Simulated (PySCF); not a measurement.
Input file:

```
{"job": {"kind": "nmr", "xc": "PBE0", "basis": "pcSseg-1"}, "charge": 0, "multiplicity": 1}
C     -2.983548     2.073668     0.572299
B     -3.264832     0.582362     0.164973
Si    -1.903726    -0.793249     0.403418
N     -2.511619    -2.312171    -0.185051
Si     0.027112    -0.458458    -0.856055
C      1.544772    -0.228680     0.276663
C      2.830290     0.060453    -0.489514
C      4.026867     0.236332     0.438897
H     -3.847426     2.561460     1.023396
H     -2.779278     2.636420    -0.341707
H     -2.130208     2.222218     1.230794
H     -4.294187     0.367906    -0.360876
H     -1.465618    -0.926641     1.828650
H     -1.904101    -3.115149    -0.208043
H     -3.435009    -2.606144     0.088930
H      0.365301    -1.544438    -1.792285
H     -0.042978     0.750843    -1.700349
H      1.359184     0.588719     0.977243
H      1.691887    -1.123061     0.886406
H      2.699216     0.966318    -1.085341
H      3.029242    -0.759377    -1.183193
H      4.930175     0.442786    -0.131267
H      4.189692    -0.665992     1.025342
H      3.857057     1.063639     1.125395
```

Command:

```sh
OMP_NUM_THREADS=1 python probes_run.py task.json out
```

Geometry: GFN2-xTB.

Method: PySCF, PBE0/pcSseg-1, SCF density, gas phase, non-relativistic.

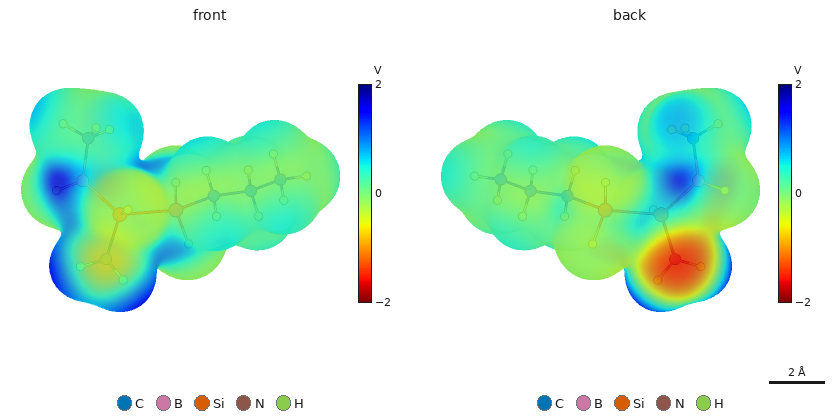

C4H16BNSi2. The electrostatic potential painted on the density surface at 0.002 e/bohr³, seen from the front and from behind; red is negative and blue positive.

Q: Where is the surface potential most negative and most positive?

A: The most negative region (about −1.5 V) lies over N4, the most positive (about +1.4 V) over B2, H14 and H15. N4 is a likely acceptor of a hydrogen bond.

Timing: the PBE0/pcSseg-1 NMR shielding run behind this (24 atoms in its input) took 3.2 min of wall time on one thread of Intel Xeon at 2.5 GHz, with a peak memory of 1.1 GiB. The host was shared, so the time is rough.
